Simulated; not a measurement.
Nudged elastic band, with input and output: AlNH₃ClF₂

The run: nudged elastic band of AlNH₃ClF₂. Method and program: RHF/def2-SVP.

It belongs to a series of runs on one base structure; here: band between the two ends. Figures and captions count atoms from 1; the log counts them from 0 in places.

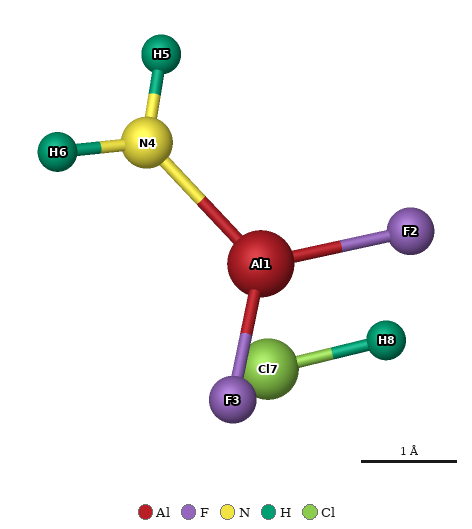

*The input geometry (ball-and-stick view, seen at a tilt; atoms are numbered from 1 in the order of the input). Sticks mark near contacts.*

Bond lengths as drawn: Al–F 1.65 to 1.66 Å, Al–N 1.75 Å, Cl–H 1.28 Å and H–N 1.00 Å.

**Input file**
```yaml
crystal:
  periodic: [false, false, false]
  atoms:
    - { symbol: Al, position_ang: [-0.130727, 0.009927, -0.055196] }
    - { symbol: F, position_ang: [-0.097813, -0.475072, 1.529599] }
    - { symbol: F, position_ang: [1.319168, 0.252545, -0.797392] }
    - { symbol: "N", position_ang: [-1.599903, -0.161319, -0.992322] }
    - { symbol: H, position_ang: [-2.492765, -0.420056, -0.619362] }
    - { symbol: H, position_ang: [-1.67031, -0.003477, -1.978898] }
    - { symbol: Cl, position_ang: [-0.188682, 2.512006, 1.163863] }
    - { symbol: H, position_ang: [-0.056567, 1.858246, 2.25491] }
basis:
  gaussian: { orbitals: def2-SVP }
hamiltonian:
  xc: hf
neb:
  order_check: false
  images: 7
  f_tol: 0.05
  max_iterations: 60
  final_atoms:
    - { symbol: Al, position_ang: [-0.14461655, 0.60446804, -0.18736482] }
    - { symbol: F, position_ang: [-0.20469587, 0.10635324, 1.80914164] }
    - { symbol: F, position_ang: [1.32609178, -0.10322806, -0.44580236] }
    - { symbol: "N", position_ang: [-1.58879159, -0.0517523, -0.93988443] }
    - { symbol: H, position_ang: [-1.64038025, -0.94068075, -1.39858633] }
    - { symbol: H, position_ang: [-2.46041669, 0.43309675, -1.02895421] }
    - { symbol: Cl, position_ang: [-0.11685337, 2.66166281, 0.38587255] }
    - { symbol: H, position_ang: [-0.08793647, 0.86288026, 2.31077996] }
  initial_path:
    images:
      - { positions_ang: [[-0.130727, 0.009927, -0.055196], [-0.097813, -0.475072, 1.529599], [1.319168, 0.252545, -0.797392], [-1.599903, -0.161319, -0.992322], [-2.492765, -0.420056, -0.619362], [-1.67031, -0.003477, -1.978898], [-0.188682, 2.512006, 1.163863], [-0.056567, 1.858246, 2.25491]] }
      - { positions_ang: [[-0.09663275, 0.00887616, -0.03703763], [-0.07697384, -0.34175471, 1.66136509], [1.35870399, 0.18967339, -0.80135724], [-1.61177703, -0.13058012, -0.98376431], [-2.44654293, -0.52996791, -0.6757293], [-1.72763085, 0.18705132, -1.88665473], [-0.22794695, 2.48440575, 1.06050342], [-0.08879863, 1.70509612, 2.1678767]] }
      - { positions_ang: [[-0.0625385, 0.00782532, -0.01887927], [-0.05613469, -0.20843742, 1.79313118], [1.39823997, 0.12680177, -0.80532248], [-1.62365106, -0.09984124, -0.97520662], [-2.40032086, -0.63987981, -0.7320966], [-1.78495171, 0.37757965, -1.79441145], [-0.26721189, 2.45680549, 0.95714383], [-0.12103026, 1.55194624, 2.0808434]] }
      - { positions_ang: [[-0.02844426, 0.00677449, -0.0007209], [-0.03529553, -0.07512013, 1.92489727], [1.43777596, 0.06393016, -0.80928772], [-1.63552509, -0.06910236, -0.96664893], [-2.35409879, -0.74979172, -0.7884639], [-1.84227256, 0.56810797, -1.70216818], [-0.30647684, 2.42920524, 0.85378425], [-0.15326189, 1.39879635, 1.9938101]] }
      - { positions_ang: [[0.00564999, 0.00572365, 0.01743747], [-0.01445637, 0.05819716, 2.05666337], [1.47731194, 0.00105854, -0.81325296], [-1.64739912, -0.03836348, -0.95809124], [-2.30787673, -0.85970362, -0.8448312], [-1.89959341, 0.7586363, -1.6099249], [-0.34574178, 2.40160499, 0.75042467], [-0.18549352, 1.24564647, 1.9067768]] }
      - { positions_ang: [[-0.03191665, 0.15540975, -0.0337631], [-0.06201625, 0.07023618, 1.99478293], [1.4395069, -0.02501311, -0.72139031], [-1.63274724, -0.04171068, -0.95353954], [-2.14100261, -0.8799479, -0.98326998], [-2.03979923, 0.67725141, -1.46468223], [-0.28851968, 2.46661944, 0.65928664], [-0.16110426, 1.14995492, 2.00777759]] }
      - { positions_ang: [[-0.06948328, 0.30509584, -0.08496368], [-0.10957612, 0.0822752, 1.9329025], [1.40170186, -0.05108476, -0.62952766], [-1.61809535, -0.04505789, -0.94898783], [-1.97412849, -0.90019218, -1.12170876], [-2.18000505, 0.59586652, -1.31943956], [-0.23129758, 2.5316339, 0.56814861], [-0.13671499, 1.05426337, 2.10877838]] }
      - { positions_ang: [[-0.10704992, 0.45478194, -0.13616425], [-0.15713599, 0.09431422, 1.87102207], [1.36389682, -0.07715641, -0.53766501], [-1.60344347, -0.04840509, -0.94443613], [-1.80725437, -0.92043646, -1.26014755], [-2.32021087, 0.51448164, -1.17419689], [-0.17407547, 2.59664836, 0.47701058], [-0.11232573, 0.95857181, 2.20977917]] }
      - { positions_ang: [[-0.14461655, 0.60446804, -0.18736482], [-0.20469587, 0.10635324, 1.80914164], [1.32609178, -0.10322806, -0.44580236], [-1.58879159, -0.0517523, -0.93988443], [-1.64038025, -0.94068075, -1.39858633], [-2.46041669, 0.43309675, -1.02895421], [-0.11685337, 2.66166281, 0.38587255], [-0.08793647, 0.86288026, 2.31077996]] }
```

Launched with:
```bash
dft run input.yaml --threads 1 --pin off --max-ram 2048MiB --backend cpu --events-out ev --progress --plain --runs-dir out
```

**Log**
```
Engine: dft, aarch64-unknown-linux-gnu
Functional definition: HF
  exchange = exact_x
  correlation = 0
932 factors; integrals over basis functions are off by at most 4.9e-4 eV
mean field evaluation 1: about -26017.2530 eV, gradient 4.7e1 eV
mean field evaluation 2: about -26017.3009 eV, gradient 4.7e1 eV
mean field evaluation 4: about -26021.5022 eV, gradient 2.4e0 eV
mean field evaluation 8: about -26021.5382 eV, gradient 2.4e-1 eV
mean field -26021.53840017 eV, -956.2738981740 hartree, gradient 3.2e-5 eV, S^2 0.000000; 0 other end points of the search recorded, 0 dependent functions left out
the calculation of the forces begins
reference -26021.53840017 eV, -956.2738981740 hartree; 29, 29 occupied and 64, 64 virtual orbitals, 932 factors
935 factors; integrals over basis functions are off by at most 1.1e-3 eV
mean field evaluation 16: about -26020.6067 eV, gradient 2.4e1 eV
mean field -26021.61459138 eV, -956.2766981495 hartree, gradient 5.4e-5 eV, S^2 0.000000; 0 other end points of the search recorded, 0 dependent functions left out
[... from here on the field's lines of each further geometry are left out, up to the last ...]
NEB iter   1: max|band force component| = 4.969e0 eV/Å  barrier→ = 2.3483 eV  barrier← = 2.4245 eV  Δτ_max = 0.2000 Å  (325 SCF iters)
NEB iter   2: max|band force component| = 1.744e0 eV/Å  barrier→ = 1.0540 eV  barrier← = 1.1302 eV  Δτ_max = 0.2000 Å  (223 SCF iters)
NEB iter   3: max|band force component| = 3.607e0 eV/Å  barrier→ = 0.8083 eV  barrier← = 0.8845 eV  Δτ_max = 0.1032 Å  (223 SCF iters)
NEB iter   4: max|band force component| = 5.453e-1 eV/Å  barrier→ = 0.7472 eV  barrier← = 0.8234 eV  Δτ_max = 0.0790 Å  (223 SCF iters)
NEB iter   5: max|band force component| = 8.283e-1 eV/Å  barrier→ = 0.6797 eV  barrier← = 0.7559 eV  CI = image 4  Δτ_max = 0.1461 Å  (228 SCF iters)
NEB iter   6: max|band force component| = 5.378e-1 eV/Å  barrier→ = 0.7780 eV  barrier← = 0.8541 eV  CI = image 4  Δτ_max = 0.0908 Å  (225 SCF iters)
NEB iter   7: max|band force component| = 2.150e-1 eV/Å  barrier→ = 0.7531 eV  barrier← = 0.8292 eV  CI = image 4  Δτ_max = 0.0976 Å  (229 SCF iters)
NEB iter   8: max|band force component| = 1.892e-1 eV/Å  barrier→ = 0.7380 eV  barrier← = 0.8142 eV  CI = image 4  Δτ_max = 0.1272 Å  (220 SCF iters)
NEB iter   9: max|band force component| = 1.537e-1 eV/Å  barrier→ = 0.7259 eV  barrier← = 0.8021 eV  CI = image 4  Δτ_max = 0.1519 Å  (226 SCF iters)
NEB iter  10: max|band force component| = 1.852e-1 eV/Å  barrier→ = 0.7107 eV  barrier← = 0.7869 eV  CI = image 4  Δτ_max = 0.0768 Å  (225 SCF iters)
NEB iter  11: max|band force component| = 1.564e-1 eV/Å  barrier→ = 0.7003 eV  barrier← = 0.7764 eV  CI = image 4  Δτ_max = 0.0766 Å  (226 SCF iters)
NEB iter  12: max|band force component| = 2.187e-1 eV/Å  barrier→ = 0.6888 eV  barrier← = 0.7650 eV  CI = image 4  Δτ_max = 0.0390 Å  (226 SCF iters)
NEB iter  13: max|band force component| = 1.838e-1 eV/Å  barrier→ = 0.6830 eV  barrier← = 0.7592 eV  CI = image 4  Δτ_max = 0.0384 Å  (223 SCF iters)
NEB iter  14: max|band force component| = 1.756e-1 eV/Å  barrier→ = 0.6772 eV  barrier← = 0.7534 eV  CI = image 4  Δτ_max = 0.0384 Å  (221 SCF iters)
NEB iter  15: max|band force component| = 1.827e-1 eV/Å  barrier→ = 0.6716 eV  barrier← = 0.7478 eV  CI = image 4  Δτ_max = 0.0767 Å  (214 SCF iters)
NEB iter  16: max|band force component| = 1.946e-1 eV/Å  barrier→ = 0.6615 eV  barrier← = 0.7377 eV  CI = image 4  Δτ_max = 0.1526 Å  (219 SCF iters)
NEB iter  17: max|band force component| = 2.540e-1 eV/Å  barrier→ = 0.6485 eV  barrier← = 0.7247 eV  CI = image 4  Δτ_max = 0.1524 Å  (225 SCF iters)
NEB iter  18: max|band force component| = 2.054e-1 eV/Å  barrier→ = 0.6430 eV  barrier← = 0.7191 eV  CI = image 4  Δτ_max = 0.1536 Å  (226 SCF iters)
NEB iter  19: max|band force component| = 3.085e-1 eV/Å  barrier→ = 0.6387 eV  barrier← = 0.7149 eV  CI = image 4  Δτ_max = 0.0768 Å  (227 SCF iters)
NEB iter  20: max|band force component| = 2.319e-1 eV/Å  barrier→ = 0.6370 eV  barrier← = 0.7132 eV  CI = image 4  Δτ_max = 0.0770 Å  (226 SCF iters)
NEB iter  21: max|band force component| = 1.293e-1 eV/Å  barrier→ = 0.6367 eV  barrier← = 0.7129 eV  CI = image 4  Δτ_max = 0.0769 Å  (215 SCF iters)
NEB iter  22: max|band force component| = 7.823e-2 eV/Å  barrier→ = 0.6366 eV  barrier← = 0.7128 eV  CI = image 4  Δτ_max = 0.1527 Å  (205 SCF iters)
NEB iter  23: max|band force component| = 8.116e-2 eV/Å  barrier→ = 0.6366 eV  barrier← = 0.7128 eV  CI = image 4  Δτ_max = 0.1123 Å  (197 SCF iters)
NEB iter  24: max|band force component| = 7.498e-2 eV/Å  barrier→ = 0.6366 eV  barrier← = 0.7128 eV  CI = image 4  Δτ_max = 0.0075 Å  (191 SCF iters)
the calculation of the forces begins
reference -26021.49276492 eV, -956.2722211095 hartree; 29, 29 occupied and 64, 64 virtual orbitals, 935 factors
934 factors; integrals over basis functions are off by at most 1.2e-3 eV
mean field evaluation 1344: about -26020.8747 eV, gradient 2.2e0 eV
mean field -26020.90181798 eV, -956.2505042101 hartree, gradient 3.4e-5 eV, S^2 0.000000; 1 other end points of the search recorded, 0 dependent functions left out
the calculation of the forces begins
reference -26020.90181798 eV, -956.2505042101 hartree; 29, 29 occupied and 64, 64 virtual orbitals, 934 factors
NEB iter  25: max|band force component| = 4.524e-2 eV/Å  barrier→ = 0.6366 eV  barrier← = 0.7128 eV  CI = image 4  Δτ_max = 0.0000 Å  (416 SCF iters)
```

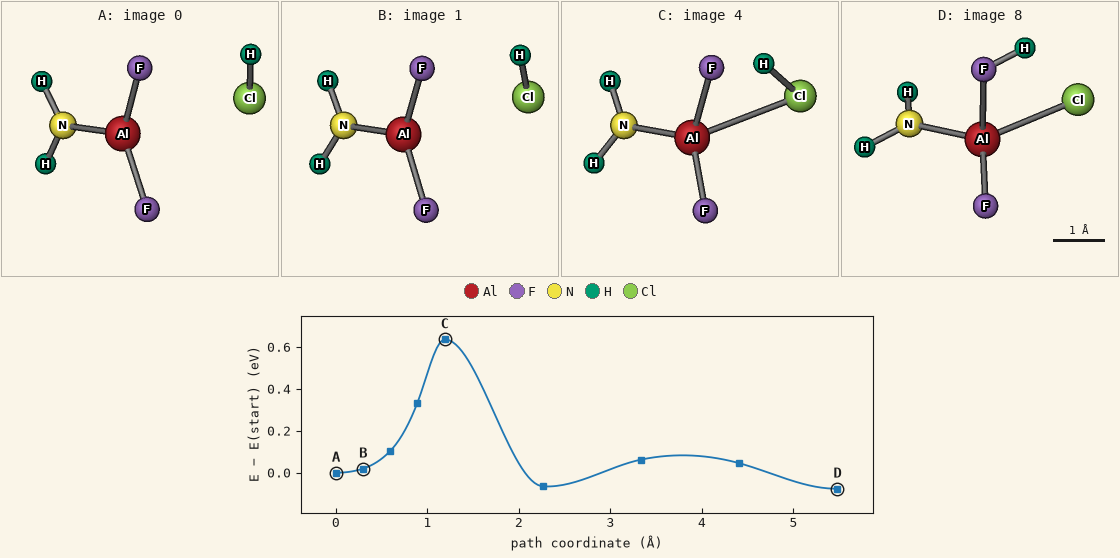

*Images of the last band (counted from 0; ball-and-stick, seen at a tilt) above the energy along the path; the line is a cubic interpolation that uses the forces.*

The highest image is number 4, 0.637 eV above the start and 0.713 eV above the end (the climbing image); the end lies 0.076 eV below the start. A further maximum stands at image 6, 0.063 eV from the start, so the path isn't one elementary step. The path is 5.48 Å long. The band converged in 25 iterations.

```
Total energy: -26020.90181798 eV, -956.2505042101 hartree
Atom 0 at    -0.140681     0.375240    -0.073649 Å, force     0.000813     0.000222    -0.000161 eV/Å
Atom 1 at    -0.062991    -0.115223     1.647530 Å, force     0.000119     0.000609     0.000516 eV/Å
Atom 2 at     1.341912     0.278944    -0.781358 Å, force    -0.000206     0.000094     0.000115 eV/Å
Atom 3 at    -1.607259    -0.059575    -0.923536 Å, force    -0.001112    -0.000234     0.000156 eV/Å
Atom 4 at    -2.525802    -0.116713    -0.529226 Å, force     0.000114    -0.000017    -0.000077 eV/Å
Atom 5 at    -1.644140    -0.250708    -1.906266 Å, force     0.000379     0.000127    -0.000042 eV/Å
Atom 6 at    -0.189948     2.396935     1.186582 Å, force     0.000205    -0.000148     0.000079 eV/Å
Atom 7 at    -0.088689     1.063901     1.885125 Å, force    -0.000312    -0.000654    -0.000586 eV/Å
Dipole moment:    -0.507986    -0.049209     0.060771 e Å
this run last wrote the band of iteration 25 to [file]
```

**The last band as extended XYZ (Å, eV, eV/Å)**
```
8
Properties=species:S:1:pos:R:3:forces:R:3 image=0 energy=-26021.53840
Al   -0.1307    0.0099   -0.0552   -0.0029  -0.0110   0.0245
F    -0.0978   -0.4751    1.5296    0.0015  -0.0005  -0.0027
F     1.3192    0.2525   -0.7974   -0.0040   0.0059  -0.0069
N    -1.5999   -0.1613   -0.9923   -0.0115   0.0115  -0.0140
H    -2.4928   -0.4201   -0.6194    0.0139   0.0008  -0.0079
H    -1.6703   -0.0035   -1.9789   -0.0005  -0.0080   0.0086
Cl   -0.1887    2.5120    1.1639    0.0038  -0.0100   0.0164
H    -0.0566    1.8582    2.2549   -0.0002   0.0113  -0.0181
8
Properties=species:S:1:pos:R:3:forces:R:3 image=1 energy=-26021.51877
Al   -0.1157    0.0534   -0.0586   -0.0033  -0.0370  -0.0095
F    -0.0674   -0.4038    1.5387    0.0008  -0.0439  -0.0092
F     1.3328    0.2672   -0.8116   -0.0060  -0.0147  -0.0101
N    -1.5945   -0.1356   -0.9756    0.0014  -0.0158  -0.0079
H    -2.5033   -0.2702   -0.5774    0.0016  -0.0425  -0.0120
H    -1.6517   -0.1367   -1.9751   -0.0084   0.0495  -0.0129
Cl   -0.2137    2.5025    1.1887    0.0041   0.0118  -0.0088
H    -0.1042    1.6960    2.1762    0.0098   0.0926   0.0705
8
Properties=species:S:1:pos:R:3:forces:R:3 image=2 energy=-26021.43430
Al   -0.1162    0.1298   -0.0553    0.0165  -0.1895  -0.0109
F    -0.0655   -0.3269    1.5540    0.0103  -0.1769  -0.0641
F     1.3442    0.2919   -0.7968   -0.0088  -0.0059  -0.0363
N    -1.5983   -0.0953   -0.9563   -0.0021  -0.0299  -0.0277
H    -2.5106   -0.1778   -0.5516    0.0060  -0.0479  -0.0156
H    -1.6468   -0.2200   -1.9480   -0.0290   0.0809  -0.0463
Cl   -0.2121    2.4734    1.2130   -0.0009   0.0728   0.0072
H    -0.1123    1.4976    2.0463    0.0082   0.2964   0.1937
8
Properties=species:S:1:pos:R:3:forces:R:3 image=3 energy=-26021.20393
Al   -0.1281    0.2499   -0.0539    0.0478  -0.5067   0.0709
F    -0.0649   -0.2290    1.5844    0.0063  -0.4993  -0.2734
F     1.3449    0.2979   -0.7864   -0.0043   0.0579  -0.0540
N    -1.6046   -0.0644   -0.9364   -0.0138   0.0207  -0.0479
H    -2.5194   -0.1371   -0.5357    0.0060  -0.0331  -0.0092
H    -1.6419   -0.2502   -1.9191   -0.0347   0.0643  -0.0510
Cl   -0.1999    2.4147    1.2250    0.0130   0.0390   0.1899
H    -0.1037    1.2909    1.9274   -0.0203   0.8572   0.1747
8
Properties=species:S:1:pos:R:3:forces:R:3 image=4 energy=-26020.90182
Al   -0.1407    0.3752   -0.0736    0.0008   0.0002  -0.0002
F    -0.0630   -0.1152    1.6475    0.0001   0.0006   0.0005
F     1.3419    0.2789   -0.7814   -0.0002   0.0001   0.0001
N    -1.6073   -0.0596   -0.9235   -0.0011  -0.0002   0.0002
H    -2.5258   -0.1167   -0.5292    0.0001   0.0000  -0.0001
H    -1.6441   -0.2507   -1.9063    0.0004   0.0001   0.0000
Cl   -0.1899    2.3969    1.1866    0.0002  -0.0001   0.0001
H    -0.0887    1.0639    1.8851   -0.0003  -0.0007  -0.0006
8
Properties=species:S:1:pos:R:3:forces:R:3 image=5 energy=-26021.60325
Al   -0.2030    0.7055   -0.1732    0.0198   0.0400   0.0116
F     0.0176   -0.1663    1.6688    0.0033  -0.0021  -0.0061
F     1.2947    0.2948   -0.7379   -0.0038   0.0162   0.0086
N    -1.6243    0.0212   -0.9407    0.0299  -0.0185  -0.0162
H    -2.5788    0.2629   -0.7623   -0.0039   0.0295  -0.0205
H    -1.5689   -0.6490   -1.6835   -0.0419  -0.0294   0.0233
Cl   -0.3312    2.5706    0.8743   -0.0171   0.0192  -0.0371
H     0.0763    0.5331    2.2596    0.0137  -0.0549   0.0363
8
Properties=species:S:1:pos:R:3:forces:R:3 image=6 energy=-26021.47580
Al   -0.1450    0.6897   -0.2061   -0.0051   0.0213  -0.0084
F    -0.1807   -0.0990    1.6574    0.0116   0.0021  -0.0020
F     1.3654    0.2359   -0.7004    0.0013   0.0110  -0.0153
N    -1.5916   -0.0283   -0.9099    0.0077   0.0053   0.0321
H    -2.3766   -0.3706   -0.3916   -0.0479   0.0510  -0.0048
H    -1.7845   -0.0863   -1.8905    0.0339  -0.0616  -0.0202
Cl   -0.1275    2.6367    0.6964   -0.0072  -0.0111   0.0147
H    -0.0772    0.5947    2.2499    0.0057  -0.0181   0.0039
8
Properties=species:S:1:pos:R:3:forces:R:3 image=7 energy=-26021.49276
Al   -0.1388    0.6620   -0.2056   -0.0010  -0.0024  -0.0029
F    -0.1805   -0.0197    1.7032   -0.0020   0.0082   0.0119
F     1.3710    0.0801   -0.5503    0.0001  -0.0250   0.0209
N    -1.6252   -0.0064   -0.8794    0.0029   0.0111   0.0052
H    -1.9722   -0.9299   -0.7101    0.0513  -0.0729  -0.0469
H    -2.1525    0.4154   -1.6185   -0.0534   0.0665   0.0358
Cl   -0.1072    2.6822    0.4859    0.0073   0.0044  -0.0268
H    -0.1122    0.6891    2.2800   -0.0051   0.0102   0.0028
8
Properties=species:S:1:pos:R:3:forces:R:3 image=8 energy=-26021.61459
Al   -0.1446    0.6045   -0.1874   -0.0010   0.0007   0.0040
F    -0.2047    0.1064    1.8091   -0.0031  -0.0024  -0.0068
F     1.3261   -0.1032   -0.4458    0.0034   0.0013  -0.0028
N    -1.5888   -0.0518   -0.9399   -0.0038   0.0128  -0.0004
H    -1.6404   -0.9407   -1.3986    0.0018   0.0005   0.0052
H    -2.4604    0.4331   -1.0290   -0.0014  -0.0078  -0.0062
Cl   -0.1169    2.6617    0.3859    0.0005  -0.0080  -0.0036
H    -0.0879    0.8629    2.3108    0.0035   0.0029   0.0105
```

**Summary**

```json
{"quantity": "outcome", "value": "converged"}
{"quantity": "highest image above the start", "value": "0.637 eV"}
{"quantity": "highest image above the end", "value": "0.713 eV"}
{"quantity": "hardware", "value": "1 thread of Arm Neoverse V2, 24 GiB of memory available, shared host"}
{"quantity": "wall time", "value": "3.8 min"}
{"quantity": "peak memory", "value": "0.18 GiB"}
```

**Notes**

Whether the highest image is a saddle point, and of what order, was not checked.
